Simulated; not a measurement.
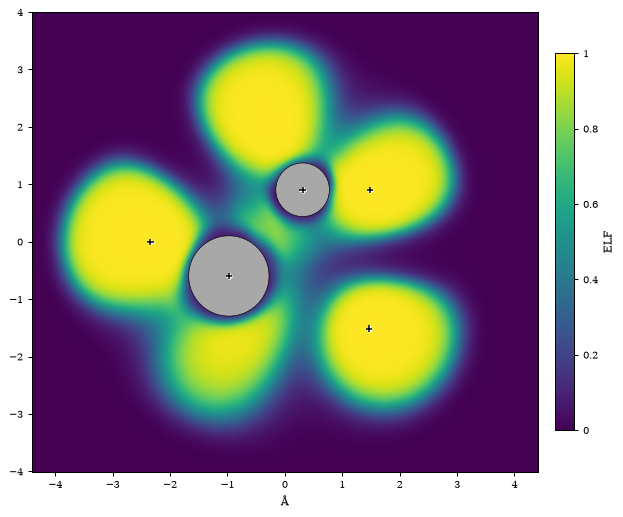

The electron localisation function on a plane through atoms (crosses mark nuclei in the plane; grey discs cover the cores).

Computed with RKS PBE0-D4/def2-TZVPP.

Candidates:
A. CH$_{5}$ClOSi···H$_{2}$
B. F$_{2}$H$_{2}$Si···NH$_{3}$
C. BH$_{5}$Si$_{2}$

**Which system is this?**

Candidate C: BH$_{5}$Si$_{2}$ on the plane of atoms B1, Si2 and H5, which holds B, Si and H. Si–B (1.98 Å): the ELF peaks at about 0.80 between the atoms: a covalent bond. B–H (1.19 Å): the ELF climbs to about 1 towards the hydrogen, as it does in any bond to H (a covalent bond by its length).

Run times: 3 timed runs behind this (PBE0-D4/def2-TZVPP; inputs of 8 to 11 atoms) took 0.75 to 4.4 s of wall time each, on 2 to 4 threads of various AMD EPYC processors. The hosts were shared with other jobs. The program was a development build.
